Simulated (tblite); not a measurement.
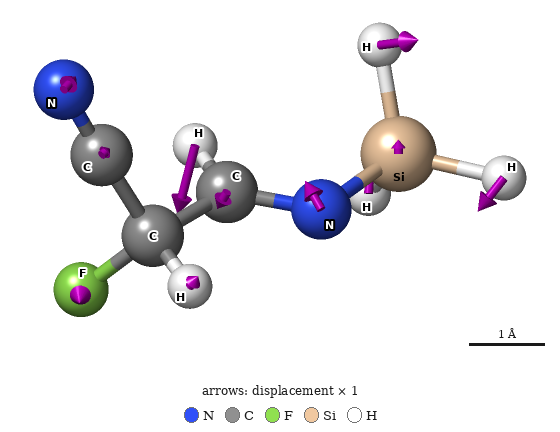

A relaxation of C$_{3}$H$_{5}$FN$_{2}$Si. The starting structure is drawn; purple arrows show the displacements, at their true length. The two geometries are superimposed by the best rigid fit.

Style: ball-and-stick. Shown at a tilt.

Level of theory: GFN2-xTB geometry optimisation, gas phase (tblite 0.8.0). 

Q: What happened in the run?

A: An H atom moves most after the best rigid fit: 1.00 Å. By element the largest moves are H 1.00 Å, N 0.46 Å, F 0.40 Å, C 0.31 Å, Si 0.19 Å. Among the contacts that change: C–N 1.290 → 1.242 Å, H–Si 1.482 → 1.459 Å, N–Si 1.749 → 1.728 Å, C–N 1.161 → 1.141 Å. Bond angles that change, for instance: C–N–Si 116.0° → 134.7°, N–Si–H 107.2° → 115.8°, N–Si–H 108.7° → 101.9°. Groups turn about N–Si by about 60°, C–C by about 30°. After 116 geometry steps the energy has fallen by 0.338 eV.

Cost: the GFN2-xTB geometry optimisation behind this (12 atoms in its input) took 1 s of wall time on one thread of Arm Neoverse N1, with a peak memory of 0.18 GiB. The host was shared with other jobs.
